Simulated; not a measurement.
**The Ti2NS2 MXene monolayer under a gate**

Wanted: Fermi level and gate voltage of the Ti2NS2 MXene monolayer as it is charged.

Method: plane-wave DFT, PBE-D3(BJ), built-in PAW.

## (1) Starting point

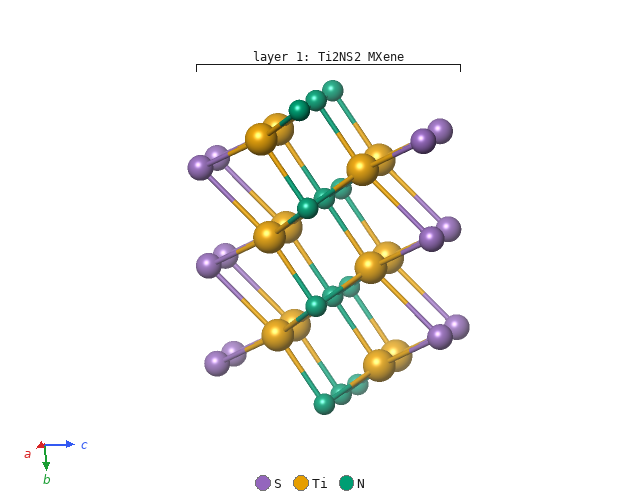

The starting structure, seen from the side, with the c axis across the page (sulfur purple, titanium orange, nitrogen teal). 2×3×1 cells are drawn. Some periodic images of atoms are drawn too.

The cell holds 5 atoms: 2 S, 2 Ti and 1 N. Its edges and angles: a = 3.029 Å, b = 3.029 Å, c = 42.835 Å, α = 90.0°, β = 90.0°, γ = 120.0°. Vacuum lies along c.

## (2) Relaxation

The starting cell is a guess, so the in-plane lattice and the atoms are relaxed first, with the slab cut off from its images along the normal.

input.yaml

```yaml
crystal:
  lattice:
    - [3.02874, 0.0, 0.0]
    - [-1.51437, 2.6229657815, 0.0]
    - [0.0, 0.0, 42.8354521808]
  atoms:
    - { symbol: S, position: [0.3333333333, 0.6666666667, 0.4307179932] }
    - { symbol: Ti, position: [0.6666666667, 0.3333333333, 0.472101144], spin: 1.0 }
    - { symbol: "N", position: [0.0, 0.0, 0.5] }
    - { symbol: Ti, position: [0.3333333333, 0.6666666667, 0.527898856], spin: 1.0 }
    - { symbol: S, position: [0.6666666667, 0.3333333333, 0.5692820068] }
  periodic: [true, true, false]
magnetization:
  spin_polarized: true
kpoints:
  mp_grid: { grid: [12, 12, 1] }
hamiltonian:
  xc: pbe
  dispersion: d3bj
scf:
  occupations: { method: fermi_dirac, width: 0.05 }
  convergence: { dr2_threshold: 1.0e-09 }
relax:
  f_tol: 0.004
  max_steps: 90
  cell: {}
output:
  write_potential: true
  write_density: true
  volumetric_format: npy
```

Command:

```console
$ dft run input.yaml --threads 4 --pin off --max-ram 12288MiB --backend cpu --events-out ev --progress --plain --runs-dir out
```

Numbers of over 12 decimals in the logs are rounded to 6 here.

Log:

```text
Warning: relax.cell: scf.convergence.dr2_threshold = 1e-9 eV is looser than the 1.96897962284e-10 eV advised for a relaxation that steers and ends on the stress (1e-10 eV for each atom of the cell: 5, times the square of relax.cell.stress_2d_tol = 0.05 N/m over 15.9 Å (the atoms' height at the walk's start and 5 Å past either face), 3.138e-2 GPa, over a crystal's default 0.05). What an SCF threshold leaves in a stress goes as its square root, and in the free energy as the threshold itself, and one threshold admits the most on a small cell: [figures from the program's tests cut] Set scf.convergence.dr2_threshold to 1.96897962284e-10 eV or tighter. [rest of the remark cut]
Engine: dft, aarch64-unknown-linux-gnu
Pseudopotentials: kind: paw
Pseudopotential: S, paw, valence charge 6, recommended cutoff 420 eV (normal), S.paw
Pseudopotential: Ti, paw, valence charge 12, recommended cutoff 420 eV (normal), Ti.paw
Pseudopotential: N, paw, valence charge 5, recommended cutoff 420 eV (normal), N.paw
Functional definition: PBE
  parameter kappa = 0.804
  parameter beta = 0.066725
  exchange = pbe_x(kappa = kappa, mu = beta*pi^2/3)
  correlation = pbe_c(beta = beta)
Crystal: 5 atoms, lattice volume = 340.297 Å³
Basis set: ecut = 420 eV, 6563 PW (Γ), exchange–correlation on 48×48×576 points (8 copies of the dense FFT grid, shifted against one another)
Bands: 27, of which v1, the nominal top of the filled ones, is band 21 counted from 1 (20 counted from 0)
Symmetry: 12 space group operations
Space group: P-3m1 (ITA 164), of the structure as read, at distance tolerance 7.0e-5 Å
Magnetic group: BNS 164.85 (UNI 1315), of the structure as read, at distance tolerance 7.0e-5 Å
k-points: 19 of 144
Non-local potential: S, projectors of the file, l = 0: 2, l = 1: 2, l = 2: 2
Non-local potential: Ti, projectors of the file, l = 0: 3, l = 1: 2, l = 2: 3, l = 3: 1
Non-local potential: N, projectors of the file, l = 0: 2, l = 1: 2, l = 2: 1
PAW form: soft (Blöchl's): semilocal exchange-correlation on the pseudo side does not see the compensation charge
PAW one-centre angular grid: S, 110 points (default); XC on 64 Gauss nodes
PAW one-centre angular grid: Ti, 590 points (default); XC on 64 Gauss nodes
PAW one-centre angular grid: N, 110 points (default); XC on 64 Gauss nodes
Initial density: superposition of atomic densities (neutral atoms: chi_scale 0, normalization atom)
Starting moments: Σ|m| = 2 μB on 2 of 5 sites
Initial wavefunctions: pseudopotential atomic-orbital guess
Functional: x = pbe(κ = 0.804, μ = 0.219515), c = pbe(β = 0.066725)
SCF iter   1: F=—  HF=-7198.969331 eV  |F-HF|=—  |Δ(HF+E_count)|=         —  Δρ=3.02e-2 (↑3.02e-2 ↓2.31e-2)  dr2=1.37e1  dr2_m=3.38e-1  M=0.886 μB ∫|m|=1.028 μB  β_m=0.30  ethr=3.10e-3  ⟨swp⟩=13.1  Hψ=7514  notcnv=0
Mixer restart at iter 1: flushing history
preconditioner: auto → LDOS  [metal: Δε(μ)=0.073 eV  Ē_g=8.980 eV  σ=0.050 eV  W_gap=0.32  n_scr=26 (ndim 8)  ℏωp=10.1 eV  f_vac=0.768  D(μ)=1.95/eV (n_scr^D=12)]
spin=Collinear: LDOS preconditioning applied to the charge; magnetization (m = ρ↑ − ρ↓) channel mixes plain (no charge-response kernel on spin).
SCF iter   2: F=—  HF=-7196.126208 eV  |F-HF|=—  |Δ(HF+E_count)|=    2.84e0  Δρ=1.65e-2 (↑1.65e-2 ↓1.04e-2)  dr2=2.55e0  dr2_m=1.96e-1  M=0.743 μB ∫|m|=0.944 μB  β_m=0.42  ethr=3.10e-3  ⟨swp⟩=4.2  Hψ=2664  notcnv=0  defer=35
SCF iter   3: F=—  HF=-7195.561800 eV  |F-HF|=—  |Δ(HF+E_count)|=   5.64e-1  Δρ=6.37e-3 (↑6.37e-3 ↓5.24e-3)  dr2=1.68e-1  dr2_m=6.29e-2  M=0.571 μB ∫|m|=0.759 μB  β_m=0.66  ethr=3.10e-3  ⟨swp⟩=3.5  Hψ=2328  notcnv=0  defer=32
SCF iter   4: F=—  HF=-7195.745000 eV  |F-HF|=—  |Δ(HF+E_count)|=         —  Δρ=6.00e-3 (↑6.00e-3 ↓3.05e-3)  dr2=8.80e-2  dr2_m=5.69e-2  M=0.129 μB ∫|m|=0.239 μB  β_m=0.66  ethr=4.10e-4  ⟨swp⟩=4.4  Hψ=2806  notcnv=0  defer=31
SCF iter   5: F=—  HF=-7195.721289 eV  |F-HF|=—  |Δ(HF+E_count)|=   2.37e-2  Δρ=1.35e-3 (↑1.31e-3 ↓1.35e-3)  dr2=6.61e-3  dr2_m=4.85e-3  M=0.056 μB ∫|m|=0.115 μB  β_m=0.80  ethr=2.15e-4  ⟨swp⟩=3.2  Hψ=2148  notcnv=0  defer=31
SCF iter   6: F=—  HF=-7195.723109 eV  |F-HF|=—  |Δ(HF+E_count)|=   1.82e-3  Δρ=7.92e-4 (↑4.38e-4 ↓7.92e-4)  dr2=1.83e-3  dr2_m=7.29e-4  M=0.021 μB ∫|m|=0.047 μB  β_m=0.76  ethr=1.61e-5  ⟨swp⟩=3.3  Hψ=2552  notcnv=0  defer=31
SCF iter   7: F=—  HF=-7195.722603 eV  |F-HF|=—  |Δ(HF+E_count)|=   5.06e-4  Δρ=2.60e-4 (↑2.60e-4 ↓1.91e-4)  dr2=8.92e-5  dr2_m=1.45e-4  M=0.008 μB ∫|m|=0.021 μB  β_m=0.77  ethr=4.45e-6  ⟨swp⟩=3.3  Hψ=2540  notcnv=0  defer=29
SCF iter   8: F=—  HF=-7195.722679 eV  |F-HF|=—  |Δ(HF+E_count)|=   7.57e-5  Δρ=8.14e-5 (↑8.14e-5 ↓5.49e-5)  dr2=6.40e-5  dr2_m=1.12e-5  M=0.002 μB ∫|m|=0.007 μB  β_m=0.74  ethr=2.18e-7  ⟨swp⟩=3.8  Hψ=2362  notcnv=0  defer=29
SCF iter   9: F=—  HF=-7195.722678 eV  |F-HF|=—  |Δ(HF+E_count)|=   9.09e-7  Δρ=2.24e-5 (↑2.24e-5 ↓2.17e-5)  dr2=4.19e-7  dr2_m=1.37e-6  M=0.001 μB ∫|m|=0.003 μB  β_m=0.85  ethr=1.56e-7  ⟨swp⟩=2.6  Hψ=1611  notcnv=0  defer=29
SCF iter  10: F=—  HF=-7195.722681 eV  |F-HF|=—  |Δ(HF+E_count)|=   3.09e-6  Δρ=5.37e-6 (↑4.48e-6 ↓5.37e-6)  dr2=2.00e-7  dr2_m=6.04e-8  M=-0.000 μB ∫|m|=0.000 μB  β_m=0.89  ethr=1.02e-9  ⟨swp⟩=4.4  Hψ=2706  notcnv=0  defer=29
SCF iter  11: F=—  HF=-7195.722681 eV  |F-HF|=—  |Δ(HF+E_count)|=   2.23e-7  Δρ=9.61e-7 (↑6.72e-7 ↓9.61e-7)  dr2=2.78e-9  dr2_m=9.32e-10  M=-0.000 μB ∫|m|=0.000 μB  β_m=0.86  ethr=4.87e-10  ⟨swp⟩=3.0  Hψ=1846  notcnv=0  defer=29
SCF iter  12: F=—  HF=-7195.722681 eV  |F-HF|=—  |Δ(HF+E_count)|=   2.37e-8  Δρ=2.67e-7 (↑2.67e-7 ↓2.34e-7)  dr2=3.51e-10  dr2_m=9.83e-11  M=-0.000 μB ∫|m|=0.000 μB  β_m=0.87  ethr=6.78e-12  ⟨swp⟩=3.5  Hψ=2499  notcnv=0  defer=29
SCF iter  13: F=-7195.722681 eV  HF=-7195.722681 eV  |F-HF|=3.06e-10  |Δ(HF+E_count)|=   6.26e-9  Δρ=8.73e-8 (↑8.73e-8 ↓8.40e-8)  dr2=5.20e-11  dr2_m=9.60e-12  M=-0.000 μB ∫|m|=0.000 μB  ethr=1.00e-12  ⟨swp⟩=7.9  Hψ=7555  notcnv=0
WARN: the starting moments were not kept: the SCF closed with an absolute magnetisation of 6.9e-6 μB, where they sum to 2 μB in size (2 sites). That is at most 0.1 of that sum. Measured as dr2_m measures the in/out step, that magnetisation stands 4.2e-12 eV from none, at or under the dr2_threshold of 1.0e-9 eV: it is no larger than a step whose dr2_m would equal this threshold. The system may hold no moment; this SCF [...]
SCF 1 converged in 13 iterations: F = -7195.722681 eV  dr2 = 5.20e-11
  greatest PAW one-centre occupation: 0.999 electrons in one spin orbital (limit 2), on the Ti atom at site 3 (counted from 0), in its partial waves of l = 0
[...]
relax step   6: F+E_penalty+E_count = -7196.28617835 eV  Δ(F+E_penalty+E_count) = -1.126e-5 eV  max|allowed force component| = 4.917e-4 eV/Å  Δτ_max = 0.0006 Å  P = +0.000 N/m  Ω = 366.484 Å³  energy of the carried Pulay correction = -4.541e-3 eV  fix = [c, alpha, beta]  reactions: c +0.000 N/m  (5 SCF iters, accepted)
[...]
relax step   7: F+E_penalty+E_count = -7196.29315218 eV  Δ(F+E_penalty+E_count) = -6.974e-3 eV  max|allowed force component| = 1.962e-4 eV/Å  Δτ_max = 0.0000 Å  P = +0.146 N/m  Ω = 366.484 Å³  fix = [c, alpha, beta]  reactions: c +0.000 N/m  stress off target by 1.46e-1 N/m on what of the cell is left free  SCF on the basis re-selected at this cell (its energy is not comparable with the rows above)  (6 SCF iters)
[...]
relax step   8: F+E_penalty+E_count = -7196.29312840 eV  Δ(F+E_penalty+E_count) = +2.378e-5 eV  max|allowed force component| = 1.986e-4 eV/Å  Δτ_max = 0.0009 Å  P = +0.003 N/m  Ω = 366.886 Å³  energy of the carried Pulay correction = -6.743e-5 eV  fix = [c, alpha, beta]  reactions: c +0.000 N/m  (7 SCF iters, accepted)
iter 1 solved again at ethr=1.86e-7 eV; its pass at ethr=3.10e-3 eV (dr2=7.64e-5 eV) is discarded
SCF iter   1: F=—  HF=-7196.292960 eV  |F-HF|=—  |Δ(HF+E_count)|=         —  Δρ=6.95e-6 (↑6.95e-6 ↓6.95e-6)  dr2=2.06e-8  dr2_m=2.68e-11  M=-0.000 μB ∫|m|=0.000 μB  β_m=0.65  ethr=1.86e-7  ⟨swp⟩=7.0  Hψ=12914  notcnv=0
eigensolver tolerance schedule: the retry pair's looser diagonalisation over-reported the residual by 3710.35 of it (diagonalisation noise at 0.29 of the residual, at the tolerance the schedule requests for it); recorded, not acted on — ethr = c·dr2/N_el stays at c = 1.0e-1
preconditioner: auto → LDOS  [metal: Δε(μ)=0.051 eV  Ē_g=7.710 eV  σ=0.050 eV  W_gap=0.25  n_scr=22 (ndim 8)  ℏωp=9.7 eV  f_vac=0.785  D(μ)=2.23/eV (n_scr^D=14)]
spin=Collinear: LDOS preconditioning applied to the charge; magnetization (m = ρ↑ − ρ↓) channel mixes plain (no charge-response kernel on spin).
SCF iter   2: F=—  HF=-7196.293141 eV  |F-HF|=—  |Δ(HF+E_count)|=   1.82e-4  Δρ=2.48e-6 (↑2.48e-6 ↓2.47e-6)  dr2=7.85e-9  dr2_m=1.15e-11  M=-0.000 μB ∫|m|=0.000 μB  β_m=0.51  ethr=5.02e-11  ⟨swp⟩=5.7  Hψ=3820  notcnv=0
SCF iter   3: F=—  HF=-7196.293173 eV  |F-HF|=—  |Δ(HF+E_count)|=   3.17e-5  Δρ=1.36e-6 (↑1.36e-6 ↓1.35e-6)  dr2=7.68e-10  dr2_m=5.67e-12  M=-0.000 μB ∫|m|=0.000 μB  β_m=0.62  ethr=1.91e-11  ⟨swp⟩=3.1  Hψ=1751  notcnv=0
SCF iter   4: F=-7196.293199 eV  HF=-7196.293197 eV  |F-HF|=1.67e-6  |Δ(HF+E_count)|=   2.47e-5  Δρ=1.89e-7 (↑1.85e-7 ↓1.89e-7)  dr2=5.64e-11  dr2_m=1.12e-12  M=-0.000 μB ∫|m|=0.000 μB  ethr=1.87e-12  ⟨swp⟩=12.1  Hψ=8649  notcnv=0
the starting moments were not kept: the SCF closed with an absolute magnetisation of 3.0e-6 μB, where they sum to 2 μB in size (2 sites). That is at most 0.1 of that sum. Measured as dr2_m measures the in/out step, that magnetisation stands 1.1e-12 eV from none, at or under the dr2_threshold of 1.0e-9 eV: it is no larger than a step whose dr2_m would equal this threshold.
SCF 9 converged in 4 iterations: F = -7196.293199 eV  dr2 = 5.64e-11
relax step   9: F+E_penalty+E_count = -7196.29319912 eV  Δ(F+E_penalty+E_count) = -7.072e-5 eV  max|allowed force component| = 1.966e-4 eV/Å  Δτ_max = 0.0000 Å  P = +0.003 N/m  Ω = 366.886 Å³  fix = [c, alpha, beta]  reactions: c +0.000 N/m  stress off target by 3.34e-3 N/m on what of the cell is left free  SCF on the basis re-selected at this cell (its energy is not comparable with the rows above)  (4 SCF iters)
basis re-selected at this cell: Δ(F+E_penalty+E_count) = -7.072e-5 eV, ΔP = +0.000 N/m vs the last step (what re-selecting the basis moved, of the pressure what is left beyond the Pulay correction that the steps carried, after the strain that the cell walked since its last selection, with what the two solves' SCF thresholds leave and, on support functions, any second-order correction that the steps lacked; it is no m [...]
WARN: The input density's exchange-correlation potential varies sharply where the density is thin. Do not read a vacuum level from v_tot or v_xc, or from such a field of the output density. On a cell that repeats whose density bears no net charge and no dipole along the vacuum's axis use v_es (v_loc + v_h of the components); under efield.dipole_correction with no amplitude use v_es + v_field, which holds any external [...]
SCF converged after 4 iterations
Magnetization: -0.0000 μB (20.5000 up, 20.5000 down)
Absolute magnetization: 0.0000 μB (∫|ρ↑−ρ↓|, with the PAW one-centre terms)
Spin contamination: 0.0000 ħ² per cell (⟨S²⟩ above its minimum at these occupations)
Per-site moments (μB) at R_I (Å): [(1.6616627486851155e-7, 0.983741), (-6.334671769825428e-7, 0.889785), (4.310577688286702e-7, 0.889785), (-6.334671769602987e-7, 0.889785), (1.6616627481437577e-7, 0.983741)]
Free energy (F): -7196.293199 eV
Harris-Foulkes:  -7196.293197 eV  (|F-HF|=1.67e-6)
Internal energy: -7196.276056 eV  (E = F + TS)
E sigma→0 (E₀):  -7196.284628 eV
Entropy (-TS):   -0.017143 eV (-3.429 meV/atom)
Fermi energy:    -5.746109 eV
--- Per-component energies (eV) ---
  E_band       = -1010.323959
  E_kinetic    = 893.698495
  E_local      = -155824.614441  (includes V_loc(G=0)·N_el)
  E_nonlocal   = 114.786432
  E_hartree    = 77336.999096
  E_xc         = -453.053882
  E_vxc        = -500.331730  (∫ρ·V_xc dr)
  E_paw        = -3421.219208  (= ΣΔE_a)
  E_vpaw       = -367.862682  (= ΣTr[D̂ρ^β])
  E_aug_tail   = 0.000319  (compensation charges beyond the density's cutoff)
  E_ewald      = 74158.904035
  E_disp       = -1.776901  (pairwise vdW)
  E_smearing   = -0.017143  (= −TS)
  E_closure    = -0.000000  (closes the sum)
  Σ components = -7196.293199   (vs F -7196.293199, Δ=0.00e0)
--- Forces (eV/Å), atoms counted from 1 ---
  atom   1  S      0.00000000    -0.00000000     0.00006285
  atom   2  Ti    -0.00000000     0.00000000    -0.00019657
  atom   3  N     -0.00000000     0.00000000     0.00000000
  atom   4  Ti    -0.00000000    -0.00000000     0.00019657
  atom   5  S      0.00000000     0.00000000    -0.00006285
  max |Σ_I F_I| component: 3.70e-17 eV/Å
--- 2D stress c σ (N/m, compression-positive) ---
        0.003345      -0.000000      -0.000000
       -0.000000       0.003345       0.000000
       -0.000000       0.000000       0.000000
  P = ½ c Tr σ = 0.0033 N/m
--- Band table (eV; the first three rows and the last of 38) ---
  k-point 0 ↑: bands = [... 17 lower, -6.8857, -5.5548, -5.5548, -5.4365, -5.4365, -5.2314, -4.2031, -4.2031, ... 2 higher]
  k-point 1 ↑: bands = [... 17 lower, -6.8358, -6.3690, -6.0885, -5.4609, -4.9558, -4.8653, -4.2278, -4.1164, ... 2 higher]
  k-point 2 ↑: bands = [... 17 lower, -7.0007, -6.9908, -6.4969, -5.8434, -4.7244, -4.5547, -4.1797, -3.7248, ... 2 higher]
  k-point 18 ↓: bands = [... 17 lower, -9.2333, -8.3930, -8.3930, -4.5460, -4.5460, -4.3871, -3.3992, -3.3992, ... 2 higher]
  the weakly bound empty levels are not read free of the cell's end (no_gap_told)
--- Relaxed structure (7 steps of the walk, 7 accepted, 2 SCFs on fresh bases) ---
  F+E_penalty+E_count = -7196.29319912 eV   max|allowed force component| = 1.966e-4 eV/Å   (the final SCF, on the basis selected at the relaxed cell)
  cell:  # Å, volume = 366.8857 Å³
    - [3.144839, 0, 0]
    - [-1.572420, 2.723511, 0]
    - [0, 0, 42.8354521808]
  atoms:
    - { symbol: S, position: [0.333333, 0.666667, 0.436717] }
    - { symbol: Ti, position: [0.666667, 0.333333, 0.472813] }
    - { symbol: N, position: [0, 0, 0.5] }
    - { symbol: Ti, position: [0.333333, 0.666667, 0.527187] }
    - { symbol: S, position: [0.666667, 0.333333, 0.563283] }
```

Run time: 69 s. Hardware: 4 threads of Arm Neoverse V1, shared host; peak memory 0.95 GiB; 4.5 min of CPU time.

Relaxation path:

| step | energy less that of the first step (eV) | largest force component (eV/Å) | volume (Å³) |
| --- | --- | --- | --- |
| 1 | 0.0000 | 1.7764 | 340.30 |
| 2 | -0.4843 | 0.7662 | 353.10 |
| 3 | -0.5496 | 0.4296 | 367.18 |
| 4 | -0.5631 | 0.0492 | 367.03 |
| 5 | -0.5635 | 0.0046 | 366.54 |
| 6 | -0.5635 | 0.0005 | 366.48 |
| 7* | -0.5705 | 0.0002 | 366.48 |
| 8 | -0.5704 | 0.0002 | 366.89 |
| 9* | -0.5705 | 0.0002 | 366.89 |

Relaxation steps marked * repeat the geometry before them on a plane-wave basis chosen anew for their cell, so energy and pressure can jump there.

The run keeps the 12 symmetry operations that it works with, so distortions that break them were not tested.

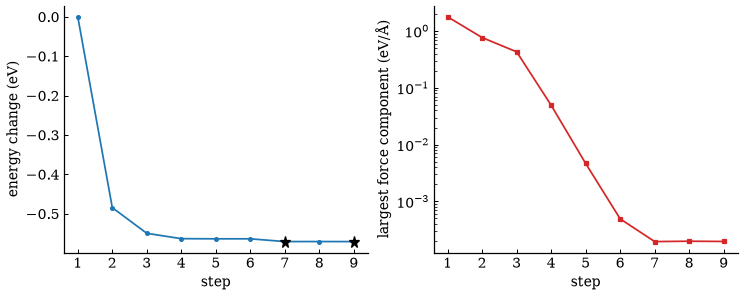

Energy and largest force along the relaxation. Stars mark steps on a basis chosen anew.

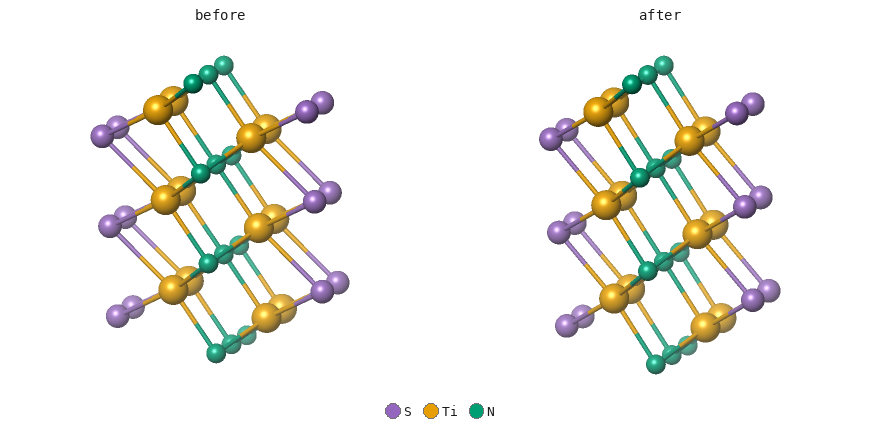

Before and after, at one scale.

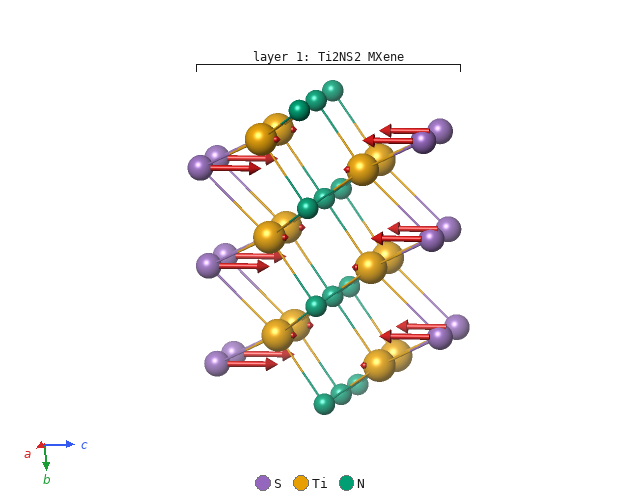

Displacements in the relaxation, exaggerated, measured against the changing cell; the longest in the cell stands for 0.26 Å. 2×3×1 cells are drawn. Some periodic images of atoms are drawn too.

| cell as run | before | after | change |
| --- | --- | --- | --- |
| a (Å) | 3.029 | 3.145 | +3.8 % |
| b (Å) | 3.029 | 3.145 | +3.8 % |

The atoms that moved most (Å, along periodic axes as changes of fractional coordinates times the final cell, across vacuum about the mean position):

| atom | dx | dy | dz | length |
| --- | --- | --- | --- | --- |
| S1 | 0.000 | 0.000 | 0.257 | 0.257 |
| S5 | 0.000 | 0.000 | -0.257 | 0.257 |
| Ti4 | 0.000 | 0.000 | -0.030 | 0.030 |
| Ti2 | 0.000 | 0.000 | 0.030 | 0.030 |

Final coordinates:

```xyz
5
Lattice="3.1448 0.0000 0.0000 -1.5724 2.7235 0.0000 0.0000 0.0000 42.8355" Properties=species:S:1:pos:R:3
S     0.0000    1.8157   18.7070
Ti    1.5724    0.9078   20.2532
N     0.0000    0.0000   21.4177
Ti    0.0000    1.8157   22.5823
S     1.5724    0.9078   24.1285
```

This step gave:

```yaml
energy_at_zero_smearing: -7196.2846 eV
```

The lattice constant a goes from 3.029 to 3.145 Å.

(Continued in part 2 of 3.)

[Logs are printed without paths, hosts, clocks, repeated set-up lines and the standing remarks that a program may print on its own settings, such as how far it seeks lower states.]

[Hosts, paths, dates, database ids (printed as entryN), source tags and the programs' standing remarks are cut or masked in the printed files.]

[Maps of the electrostatic potential energy from the program leave out the sawtooth potential of an applied field or a dipole correction, so their vacuum need not be flat; planar profiles and work functions include it.]
